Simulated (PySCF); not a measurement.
## Excited-state calculation of SiH3OF

- system: SiH3OF
- method: TDHF/6-31G**, RHF, sfX2C (PySCF 2.14.0)

The geometry comes from this level: embedded from SMILES, force field.

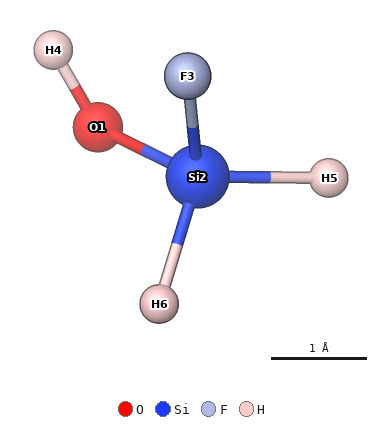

**Figure 1.** The structure (ball-and-stick view, seen at an oblique angle; atoms are numbered from 1 in the order of the input). Bond lengths as drawn: F–Si 1.60 Å, H–O 0.97 Å, H–Si 1.48 Å and O–Si 1.66 Å.

## Input (calc.py)
```python
from pyscf import gto, tdscf
from rdkit import Chem
from rdkit.Chem import AllChem

rd = Chem.AddHs(Chem.MolFromSmiles('O[SiH2]F'))
AllChem.EmbedMolecule(rd, randomSeed=261)
if AllChem.MMFFOptimizeMolecule(rd) < 0:
    AllChem.UFFOptimizeMolecule(rd)
xyz = rd.GetConformer().GetPositions()
geom = [(a.GetSymbol(), tuple(x)) for a, x in zip(rd.GetAtoms(), xyz)]
for s, x in geom:
    print('%-2s %12.6f %12.6f %12.6f' % (s, *x))

mol = gto.Mole()
mol.atom = geom
mol.max_memory = 1860
mol.spin = 0
mol.verbose = 3
mol.basis = '6-31g**'
mol.build()

calc0 = mol.RHF()
calc0 = calc0.sfx2c1e()
calc0.kernel()

e_tot = calc0.e_tot
print(f'total energy: {e_tot:.8f} hartree')

td = tdscf.TDHF(calc0)
td.nstates = 5
td.kernel()
td.analyze()
roots = td.e * 27.211386
osc = td.oscillator_strength()
print('state   eV      nm      f')
for i, (w, f) in enumerate(zip(roots, osc), 1):
    print('%3d %9.4f %8.1f %9.5f' % (i, w, 1239.842 / w, f))
```

Run on 1 thread of Arm Neoverse V1, 24 GiB of memory available, shared host.

Launch command:
```bash
OMP_NUM_THREADS=1 python calc.py
```

## Log
```
O      1.263781    -0.051553    -0.270601
Si    -0.378152    -0.154475    -0.082228
F     -0.770827     0.930232     1.028292
H      1.676694     0.615792     0.298144
H     -0.742717    -1.510104     0.387921
H     -1.048778     0.170108    -1.361529
converged SCF energy = -465.743648661814
total energy: -465.74364866 hartree
Excitation energies (eV)
[ 9.57477076 10.19038164 11.20616912 11.47995449 12.46381876]

** Singlet excitation energies and oscillator strengths **
state   eV      nm      f
  1    9.5748    129.5   0.00949
  2   10.1904    121.7   0.00060
  3   11.2062    110.6   0.07075
  4   11.4800    108.0   0.06890
  5   12.4638     99.5   0.03297
```

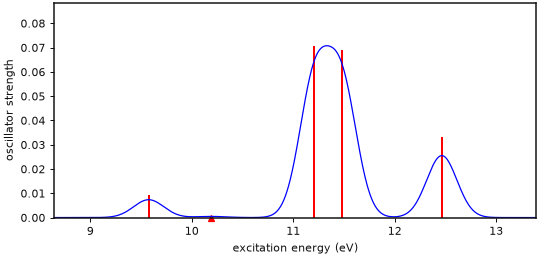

**Figure 2.** Computed excitations as sticks (degenerate states added up, dark ones marked on the axis), with a Gaussian envelope of 0.35 eV full width at half maximum, scaled to the tallest. Of the 5 states the lowest lies at 9.57 eV (f = 0.009); the strongest line is at 11.21 eV, or 111 nm (f = 0.071).

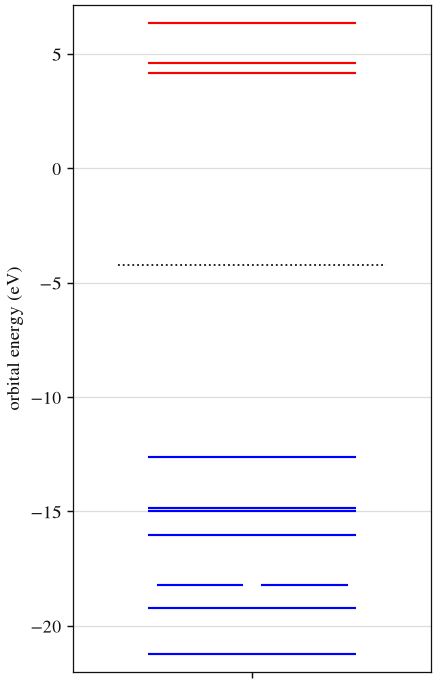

**Figure 3.** Orbital energies near the frontier; the dotted line parts filled from empty levels, and levels within 0.02 eV of each other stand side by side. Highest filled −12.60 eV, lowest empty 4.15 eV, 16.75 eV apart.

## Results in brief

```json
{"quantity": "outcome", "value": "converged"}
{"quantity": "total energy", "value": "−465.743649 hartree"}
{"quantity": "basis functions", "value": "61"}
{"quantity": "HOMO", "value": "−12.60 eV"}
{"quantity": "LUMO", "value": "4.15 eV"}
{"quantity": "dipole moment", "value": "0.21 D"}
{"quantity": "lowest excitation", "value": "9.57 eV"}
{"quantity": "wall time", "value": "8.4 s"}
{"quantity": "peak memory", "value": "0.24 GiB"}
```
